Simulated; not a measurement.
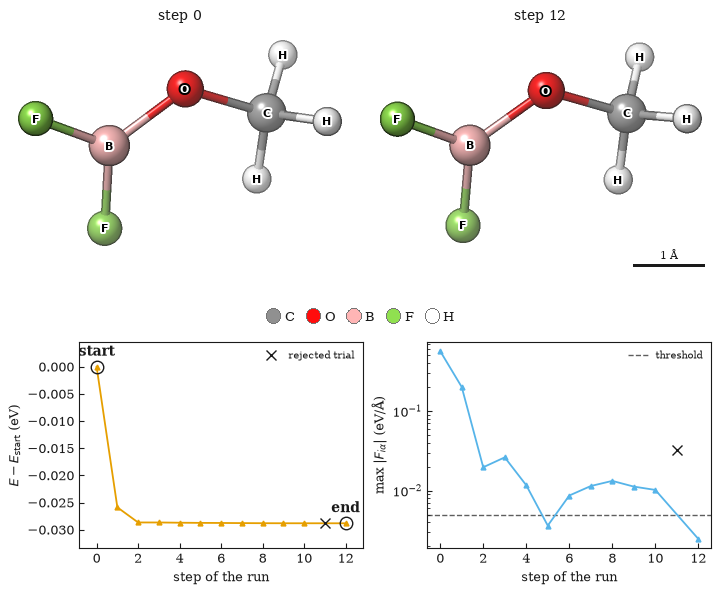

First and last geometry of a relaxation of CH$_{3}$BF$_{2}$O, with the history of the run. Style: ball-and-stick. Shown from a free direction.

The start comes from PBE-D4/def2-SVP.

These are results of RKS PBE0-D4/def2-TZVP, not measurements. Settings: force threshold 0.005 eV/Å; at most 150 steps.

What do the curves and the structures tell?

It converged. The largest move after the best rigid fit is that of an F atom, 0.065 Å. By element the largest moves are F 0.065 Å, H 0.057 Å, O 0.034 Å, B 0.012 Å, C 0.011 Å. Some distances before and after: C–H 1.110 → 1.091 Å, B–O 1.350 → 1.338 Å, B–F 1.340 → 1.328 Å, C–O 1.422 → 1.417 Å. Over 11 accepted moves (12 points after the start) the energy falls by 0.029 eV. The largest force component goes from 0.57 to 0.0025 eV/Å. The line search rejected the trial step at point 11 of the run, counted from 0. The forces were under the threshold at step 5 (counted from 0), but the run went on from there.

Time and hardware: the PBE0-D4/def2-TZVP relaxation behind this (8 atoms in its input) took 45 s (wall time) on 2 threads (processor not recorded). The program was a development build.
